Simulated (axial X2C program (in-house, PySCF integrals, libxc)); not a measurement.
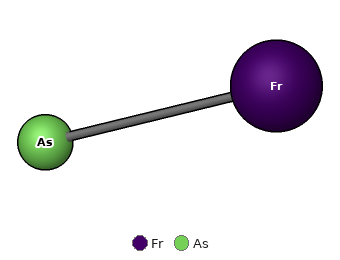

Figure 1. The molecule at the reference distance of 3.435 Å.

## FrAs: relativistic diatomic calculation

- system: FrAs, single determinant with Ω = 1. The distance is the PBE0 minimum at charge 0.
- method: expectation values, HF and Kohn-Sham, two-component X2C with atomic mean-field Coulomb and Gaunt terms, Fr dyall-cv3z, As dyall-cv3z (cores contracted) (axial X2C program (in-house, PySCF integrals, libxc))

**Summary**

- outcome: converged; the levels of theory disagree widely
- hardware: 1 thread of Intel Xeon (Granite Rapids), 128 GiB of memory available, shared host
- wall time: 13 s
- peak memory: 0.71 GiB

**Input**
```
{"zs": [87, 33], "q": 0, "bas": ["dyall-cv3z", "dyall-cv3z"], "r0": 3.44, "levels": ["PBE0", "HF", "PBE", "TPSSh", "B3LYP"], "nst": 2}
```

The line is the task of a batch: nuclear charges, charge, bases, the levels to run, a first guess of the distance and further settings. This report covers the levels named above. The log is that of the reference distance.

Launched within a batch (the task file carries these settings):
```bash
python <driver script> task.json out
```

**Log**
```
two-component X2C + atomic mean field  PBE0
basis functions 284  fitting functions 1515  grid points 5807
iter        total energy     max residual
   1     -26540.424270305     4.63e-01
   2     -26540.425006195     1.93e-04
   3     -26540.425006604     2.15e-04
   4     -26540.425006620     4.47e-05
   5     -26540.425006647     1.24e-05
   6     -26540.425006649     5.09e-06
converged
one-electron -37075.47016577  Coulomb 10641.59039411  exact exchange -128.73659664  xc functional -394.32108516  nuclear repulsion 442.29047236  atomic mean-field constant -25.77802555
```

**Expectation values by level of theory**

| quantity | PBE0 | HF | PBE | TPSSh | B3LYP |
| --- | --- | --- | --- | --- | --- |
| effective field for an electron dipole moment (GV/cm) | −4.88 | −8.39 | −2.78 | −4.08 | −4.42 |
| field gradient at the first nucleus (a.u.) | −1.73 | −2.08 | −1.71 | −1.71 | −1.84 |
| field gradient at the second nucleus (a.u.) | −4.16 | −4.50 | −3.95 | −4.20 | −4.08 |
| A∥/gI, first nucleus (MHz) | −712 | −465 | −825 | −620 | −730 |
| A∥/gI, second nucleus (MHz) | −438 | −383 | −447 | −398 | −353 |

Each column comes from one determinant with 2 or more unpaired spinors, which can mix states, in a basis with contracted cores. The levels disagree widely: the effective field runs from −8.39 to −2.78 GV/cm. They may not all have settled in the same state, and these values aren't reliable properties of the molecule.

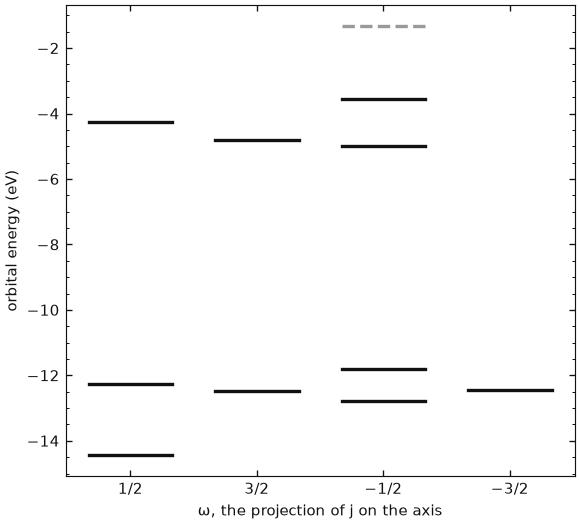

Figure 2. Orbital energies (PBE0) near the frontier at 3.44 Å, filled (solid) and empty (dashed). The highest filled spinor (−1/2; 74 % As p, 17 % Fr s) lies at −3.54 eV, the lowest empty one (−1/2; 71 % Fr s, 15 % Fr p) at −1.33 eV.
